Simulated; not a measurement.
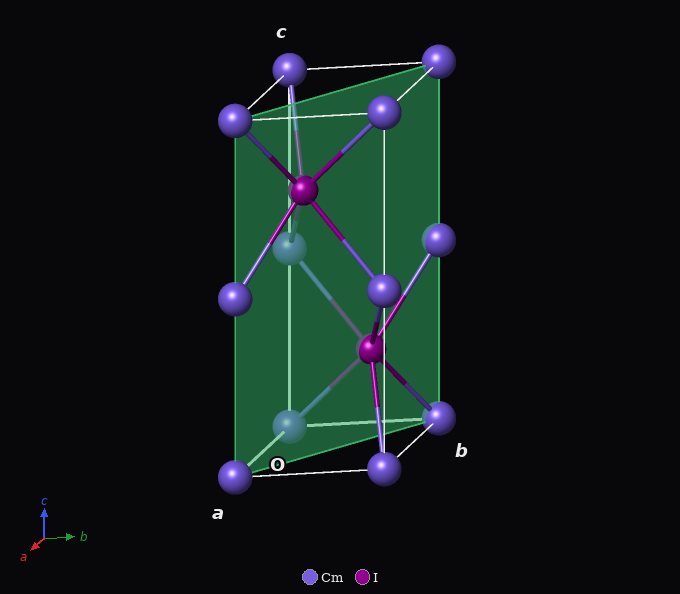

Every member of one family of equally spaced planes, hx + ky + lz = a whole number, that cuts the unit cell is shaded (one member passes through the origin O, touching the cell only at an edge or corner). Crystal: CmI, the end point of a relaxation at fixed volume with DFT PBEsol, scalar-relativistic, plane waves, PAW; the starting structure was generated, so it need not be a known form of this composition. All values are computed from the atomic coordinates in the standard setting (tolerance 0.002 Å).

a = 3.758 Å, b = 3.758 Å, c = 9.516 Å, α = 90.00°, β = 90.00°, γ = 120.00°.

Question: What are the Miller indices?

Answer: (1 1 0), in four indices (1 1 −2 0); the opposite sign names the same planes. The member next to the origin meets the axes a at 1, b at 1, c never.

Question: What is the spacing?

Answer: d = 1.879 Å.

Question: Which atoms of the cell lie in these planes (within 0.03 Å)?

Answer: all 2 Cm, all 2 I.

Question: The space group is No. 194, P6₃/mmc. How many reflections hkl are equivalent to this one (itself included), and does it occur?

Answer: 6 reflections are equivalent in the Laue class 6/mmm. The space group allows the reflection.

Time and hardware: a run of the PBEsol fixed-volume relaxation behind this (4 atoms in its input) needed 11 s (wall time) on 4 threads of Intel Xeon 6975P-C (Granite Rapids), with a peak memory of 0.75 GiB. The host was shared, so the time is rough. The program was a development build.
